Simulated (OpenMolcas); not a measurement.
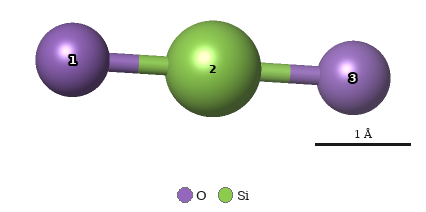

The structure (ball-and-stick view, seen at a tilt; atoms are numbered from 1 in the order of the input). Bond lengths as drawn: O–Si 1.51 Å.

# Run report: SiO2, excited-state calculation (part 1 of 3)

- system: SiO2
- method: CASSCF/ANO-XS-VDZ, DKH2, PCM solvent carbontetrachloride (OpenMolcas 26.06)

The geometry comes from this level: PBE0-D4/def2-TZVP.

The input
```
>>> EXPORT MOLCAS_PRINT=2

&GATEWAY
  Coord = mol.xyz
  Basis = ANO-XS-VDZ
  Group = NoSym
  RICD
  RF-Input
  PCM-Model
  Solvent=carbontetrachloride
  End of RF-Input

&SEWARD
  Relativistic = R02E00

&RASSCF
  FileOrb = $CurrDir/step2.RasOrb
  Spin = 1
  Nactel = 8 0 0
  Inactive = 11
  Ras2 = 8
  CIRoot = 4 4 1
  OrbListing = NoCore
  RFRoot = 1
```

File mol.xyz
```
3

O      0.697730     1.229600     0.518760
Si    -0.000010     0.000000     0.000000
O     -0.697730    -1.229610    -0.518760
```

Hardware: 1 thread of Arm Neoverse V1, 24 GiB of memory available, shared host.

Launch command:
```bash
export MOLCAS_MEM=1860
pymolcas step13.inp > step13.log
```

Log
```
--- Start Module: gateway ---

                                              &GATEWAY

                       available to each process: 1.9 GB of memory, 1 thread

++    Symmetry information:
      ---------------------

                    Character Table for C1

                             E
                    a        1  x, y, xy, Rz, z, xz, Ry, yz, Rx, I
--

++    Basis set information:
      ----------------------

      Basis set label: O.ANO-XS...3S2P.

      Electronic valence basis set:
      ------------------
      Associated Effective Charge   8.000000 au
      Associated Actual Charge      8.000000 au
      Nuclear Model: Finite nucleus - Gaussian distribution
        Gaussian exponent, Xi/bohr**(-2):  5.86314E+08

      Shell  nPrim  nBasis  Cartesian Spherical Contaminant
         s       8       3        X
         p       4       2        X

      Basis set label: SI.ANO-XS...4S3P.

      Electronic valence basis set:
      ------------------
      Associated Effective Charge  14.000000 au
      Associated Actual Charge     14.000000 au
      Nuclear Model: Finite nucleus - Gaussian distribution
        Gaussian exponent, Xi/bohr**(-2):  4.34677E+08

      Shell  nPrim  nBasis  Cartesian Spherical Contaminant
         s      11       4        X
         p       7       3        X

      Basis set label: O.ANO-XS...3S2P.

      Electronic valence basis set:
      ------------------
      Associated Effective Charge   8.000000 au
      Associated Actual Charge      8.000000 au
      Nuclear Model: Finite nucleus - Gaussian distribution
        Gaussian exponent, Xi/bohr**(-2):  5.86314E+08

      Shell  nPrim  nBasis  Cartesian Spherical Contaminant
         s       8       3        X
         p       4       2        X
--

++    Molecular structure info:
      -------------------------

                    ************************************************
                    **** Cartesian Coordinates / bohr, angstrom ****
                    ************************************************

     Center  Label                x              y              z                     x              y              z
        1      O1               1.318519       2.323607       0.980314              0.697730       1.229600       0.518760
        2      SI2             -0.000019       0.000000       0.000000             -0.000010       0.000000       0.000000
        3      O3              -1.318519      -2.323626      -0.980314             -0.697730      -1.229610      -0.518760

                    ***************************************
                    *    InterNuclear Distances / bohr    *
                    ***************************************

               1 O1            2 SI2           3 O3
    1 O1       0.000000
    2 SI2      2.845823        0.000000
    3 O3       5.691644        2.845821        0.000000

                    *******************************************
                    *    InterNuclear Distances / angstrom    *
                    *******************************************

               1 O1            2 SI2           3 O3
    1 O1       0.000000
    2 SI2      1.505945        0.000000
    3 O3       3.011888        1.505944        0.000000

                    **************************************
                    *    Valence Bond Angles / degree    *
                    **************************************
                          Atom centers                 Phi
                      1 O1       2 SI2      3 O3       180.00
--

            Nuclear Potential Energy             89.95643893 au

--- Stop Module: gateway /rc=_RC_ALL_IS_WELL_ ---

--- Start Module: seward ---

                                              &SEWARD

                       available to each process: 1.9 GB of memory, 1 thread

               SEWARD will generate:
                  Multipole Moment integrals up to order  2
                  Kinetic Energy integrals
                  Nuclear Attraction integrals (finite nuclei - Gaussian type)
                  One-Electron Hamiltonian integrals
                  Velocity integrals
                  Relativistic Douglas-Kroll-Hess integrals:
                    - Parametrization         : EXP
                    - DKH order of Hamiltonian: 2
                    - DKH order of Properties : 0
                         - multipole moment operators
                         - electric potential operators
                         - contact operators
                  Reaction Field integrals (PCM)
                  Orbital angular momentum around ( -0.0000  -0.0000   0.0000 )
                  Velocity quadrupole around ( -0.0000  -0.0000   0.0000 )
                  RI decomposed two-electron repulsion integrals stored Cholesky style
                   - acCD auxiliary basis
                   - CD Threshold:   1.00E-04

                   Integrals are discarded if absolute value <: 1.00E-14
                   Integral cutoff threshold is set to       <: 1.00E-16

            Nuclear Potential Energy             89.95643893 au

      Basis set specifications :
      Symmetry species         a
      Basis functions           31

--- Stop Module: seward /rc=_RC_ALL_IS_WELL_ ---

--- Start Module: rasscf ---

                                              &RASSCF

                       available to each process: 1.9 GB of memory, 1 thread

      Header of the ONEINT file:
      --------------------------

      OrdInt status: non-squared

      Cartesian coordinates in angstrom:
      -----------------------------------------------------
      No.  Label        X            Y            Z
      -----------------------------------------------------
       1   O1         0.69773000   1.22960000   0.51876000
       2   SI2       -0.00001000   0.00000000   0.00000000
       3   O3        -0.69773000  -1.22961000  -0.51876000
      -----------------------------------------------------
      Nuclear repulsion energy =   89.95643893

++    Wave function specifications:
      -----------------------------

      Number of closed shell electrons          22
      Number of electrons in active shells       8
      Max number of holes in RAS1 space          0
      Max nr of electrons in RAS3 space          0
      Number of inactive orbitals               11
      Number of active orbitals                  8
      Number of secondary orbitals              12
      Spin quantum number                      0.0
      State symmetry                             1
--

++    Orbital specifications:
      -----------------------

      Symmetry species                           1
                                                 a
      Frozen orbitals                            0
      Inactive orbitals                         11
      Active orbitals                            8
      RAS1 orbitals                              0
      RAS2 orbitals                              8
      RAS3 orbitals                              0
      Secondary orbitals                        12
      Deleted orbitals                           0
      Number of basis functions                 31
--

++    CI expansion specifications:
      ----------------------------

      Number of CSFs                          1764
      Number of spin combinations             2485
      Number of determinants                  4900
      Number of root(s) required                 4
      Root chosen for geometry opt.              4
      CI roots used                              1     2     3     4
      weights                                0.250 0.250 0.250 0.250
      highest root included in the CI            4
      max. size of the explicit Hamiltonian    200
--

++    Optimization specifications:
      ----------------------------

      RASSCF algorithm: LK RI/DF
      Maximum number of macro iterations       200
      Maximum number of SX iterations          100
      Threshold for RASSCF energy            1.000E-08
      Threshold for max MO rotation          1.000E-01
      Threshold for max BLB element          1.000E-04
      Level shift parameter                  5.000E-01
      Make Quasi-Newton update

      Polarizable Continuum Model (PCM) activated
      Solvent: carbontetrachloride
      Version: Dielectric
      Average area for surface element on the cavity boundary: 0.4000 angstrom^2
      Minimum radius for added spheres: 0.2000 angstrom
      Calculation type: equilibrium

      Reaction field from state:            1
--

      The MO-coefficients are taken from the file:
      step2.RasOrb
      Title: RASSCF average (pseudo-natural) orbitals

      Total molecular charge    0.00

      ************************************************************************************************************************
      *                                            Wave function control section                                             *
      ************************************************************************************************************************

                                         RASSCF iterations: Energy and convergence statistics
                                         ----------------------------------------------------

          iter iter root      energy       change     param      element    value   shift minimum  type update hh:mm:ss
 Nr of preliminary CI iterations:   5
        1   4    8    0  -439.17776269    0.00E+00   1.27E-02   12  28 1 -2.24E-02*  0.22   0.00    SX    NO    0:00:00
        2   3    8    0  -439.17848030   -7.18E-04* -1.05E-02   10  27 1 -1.22E-02*  0.23   0.00    SX    NO    0:00:00
        3   3    7    0  -439.17865474   -1.74E-04*  8.14E-03   10  16 1 -2.93E-03*  0.23   0.00    SX    NO    0:00:00
        4   6    7    0  -439.17863037    2.44E-05* -5.98E-03   10  27 1 -2.50E-03*  0.23   0.00    SX    NO    0:00:00
        5   5    7    0  -439.17863221   -1.84E-06*  9.51E-03   14  24 1  1.07E-03*  0.23   0.29    QN   YES    0:00:00
        6   8    6    0  -439.17860394    2.83E-05*  5.80E-03    9  30 1 -3.55E-04*  0.23   0.11    LS   YES    0:00:00
        7   5    7    0  -439.17861054   -6.61E-06*  8.63E-03   14  24 1  7.80E-04*  0.23   0.85    QN   YES    0:00:00
        8   5    6    0  -439.17859639    1.41E-05*  5.18E-03   10  23 1 -1.42E-04*  0.23   0.13    LS   YES    0:00:00
        9   6    7    0  -439.17860403   -7.63E-06*  5.78E-03   14  24 1  5.06E-04*  0.23   0.90    QN   YES    0:00:00
       10   5    6    0  -439.17859442    9.61E-06*  3.63E-03   10  23 1 -9.55E-05   0.23   0.09    LS   YES    0:00:00
       11   6    6    0  -439.17859954   -5.12E-06*  3.92E-03   14  24 1  3.34E-04*  0.23   0.92    QN   YES    0:00:00
       12   5    6    0  -439.17859307    6.46E-06*  2.54E-03   10  23 1 -5.87E-05   0.23   0.07    LS   YES    0:00:00
       13   6    6    0  -439.17859631   -3.24E-06*  2.68E-03   14  24 1  2.21E-04*  0.23   0.94    QN   YES    0:00:00
       14   5    6    0  -439.17859223    4.08E-06*  1.76E-03   10  16 1  4.00E-05   0.23   0.05    LS   YES    0:00:00
       15   6    6    0  -439.17859408   -1.84E-06*  1.83E-03   14  24 1  1.45E-04*  0.23   0.95    QN   YES    0:00:00
       16   5    5    0  -439.17859163    2.45E-06*  1.22E-03   10  16 1  3.21E-05   0.23   0.04    LS   YES    0:00:00
       17   6    5    0  -439.17859253   -9.07E-07*  1.24E-03   14  24 1  9.36E-05   0.23   0.95    QN   YES    0:00:00
       18   7    5    0  -439.17859117    1.37E-06*  8.33E-04   10  16 1  2.60E-05   0.23   0.04    LS   YES    0:00:00
       19   4    6    0  -439.17859147   -3.09E-07*  8.37E-04    9  31 1 -6.08E-05   0.23   0.93    QN   YES    0:00:00
       20   4    5    0  -439.17859082    6.57E-07*  5.59E-04   10  16 1  2.04E-05   0.23   0.04    LS   YES    0:00:00
       21   6    6    0  -439.17859078    3.72E-08*  5.86E-04    8  30 1 -4.71E-05   0.23  -0.50    LS   YES    0:00:00
       22   4    5    0  -439.17859037    4.12E-07* -7.77E-05   10  16 1  2.11E-05   0.23   0.03    QN   YES    0:00:00
       23   1    5    0  -439.17858974    6.29E-07* -5.43E-05   11  24 1  2.16E-05   0.23   0.00    LS   YES    0:00:00
       24   1    5    0  -439.17858965    9.36E-08* -3.82E-05   11  24 1  2.98E-05   0.23  -0.00    LS   YES    0:00:00
       25   1    5    0  -439.17858971   -6.59E-08*  1.89E-04   11  24 1  2.41E-05   0.23   1.01    QN   YES    0:00:00
       26   3    5    0  -439.17859018   -4.71E-07*  2.48E-04   15  28 1 -1.02E-05   0.23   1.00    QN   YES    0:00:00
       27   5    4    0  -439.17859019   -7.21E-09   2.31E-05   15  28 1 -8.32E-06   0.23   0.98    QN   YES    0:00:00
      Convergence after 27 iterations
       28   1    4    0  -439.17858989    2.97E-07*  2.31E-05   10  27 1 -9.43E-06   0.23   0.98    QN   YES    0:00:00

      ************************************************************************************************************************
                                                      Wave function printout:
                       occupation of active orbitals, and spin coupling of open shells (u,d: Spin up or down)
      ************************************************************************************************************************

      Note: transformation to natural orbitals
      has been made, which may change the order of the CSFs.

      printout of CI-coefficients larger than  0.05 for root  1
      energy=    -439.327114
      conf/sym  11111111     Coeff  Weight
             1  22220000   0.95986 0.92134
             4  222u00d0   0.06448 0.00416
             7  22u20d00   0.06842 0.00468
            10  2u22d000   0.05391 0.00291
            16  u22200d0   0.05295 0.00280
            23  22200020  -0.08558 0.00732
            32  22ud0ud0  -0.05087 0.00259
            60  22020200  -0.08061 0.00650
            69  2ud2ud00  -0.06247 0.00390
            88  20222000  -0.05819 0.00339
           113  02220020  -0.05840 0.00341
           120  22uu0dd0   0.05919 0.00350
           125  2u2ud0d0   0.07314 0.00535
           136  2uu2dd00   0.05233 0.00274

      printout of CI-coefficients larger than  0.05 for root  2
      energy=    -439.183393
      conf/sym  11111111     Coeff  Weight
             2  222ud000  -0.93142 0.86754
            21  2220u0d0  -0.10043 0.01009
            51  u22du0d0   0.18427 0.03396
            79  u2d2ud00   0.05441 0.00296
            98  ud222000   0.10779 0.01162
           131  u22ud0d0  -0.14186 0.02013
           142  u2u2dd00  -0.06599 0.00436
           215  220ud200   0.07573 0.00574
           320  022ud020   0.10866 0.01181

      printout of CI-coefficients larger than  0.05 for root  3
      energy=    -439.120600
      conf/sym  11111111     Coeff  Weight
             6  22u2d000  -0.95859 0.91889
            59  2202ud00   0.12177 0.01483
            68  2ud22000   0.10948 0.01199
            81  u2d2u0d0   0.07558 0.00571
           119  22uud0d0  -0.10962 0.01202
           160  22u0d020  -0.08733 0.00763
           480  02u2d020   0.06542 0.00428

      printout of CI-coefficients larger than  0.05 for root  4
      energy=    -439.083253
      conf/sym  11111111     Coeff  Weight
            14  u222d000  -0.92621 0.85787
            21  2220u0d0   0.19917 0.03967
            29  22udud00   0.07776 0.00605
            38  2u2d2000   0.19869 0.03948
            98  ud222000  -0.05203 0.00271
           118  22uudd00   0.07638 0.00583
           200  u220d020  -0.09091 0.00826
           415  u202d200  -0.07202 0.00519

      Natural orbitals and occupation numbers for root  1
      sym 1:   1.984994   1.956119   1.960308   1.959731   0.044404   0.039217   0.052289   0.002938

      Natural orbitals and occupation numbers for root  2
      sym 1:   1.887438   1.966344   1.960501   1.018142   1.014818   0.039684   0.096252   0.016820

      Natural orbitals and occupation numbers for root  3
      sym 1:   1.981526   1.981988   0.993344   1.965108   1.002090   0.008082   0.052856   0.015006

      Natural orbitals and occupation numbers for root  4
      sym 1:   1.099097   1.935621   1.957367   1.832818   1.043568   0.043096   0.071944   0.016488

      ************************************************************************************************************************
      *                                                    Final results                                                     *
      ************************************************************************************************************************

++    Final optimization conditions:
      ------------------------------

      Average CI energy                            -439.17858989
      RASSCF energy for state  4                   -439.08325302
      Super-CI energy                                -0.00000000
      RASSCF energy change                            0.00000000
      Max change in MO coefficients              -2.349E-05
      Max non-diagonal density matrix element     2.308E-05
      Maximum BLB matrix element                 -9.430E-06
      (orbital pair  10,  27 in symmetry   1)
      Norm of electronic gradient            5.056E-01
--

      Final state energy(ies):
      ------------------------

::    RASSCF root number  1 Total energy:   -439.32711399
::    RASSCF root number  2 Total energy:   -439.18339301
::    RASSCF root number  3 Total energy:   -439.12059956
::    RASSCF root number  4 Total energy:   -439.08325302

++    Molecular orbitals:
      -------------------

      Pseudonatural active orbitals and approximate occupation numbers

      Molecular orbitals for symmetry species 1: a

      Orbital                 1         2         3         4         5         6         7         8         9        10
      Energy           -69.0440  -20.6357  -20.5812   -6.2625   -4.3444   -4.3330   -4.3330   -1.3287   -1.2828   -0.6181
      Occ. No.           2.0000    2.0000    2.0000    2.0000    2.0000    2.0000    2.0000    2.0000    2.0000    2.0000
```

The OpenMolcas run behind this (3 atoms in its input) took 7.5 s (wall time) on one thread of Arm Neoverse V1. The machine was shared, so the time is rough.
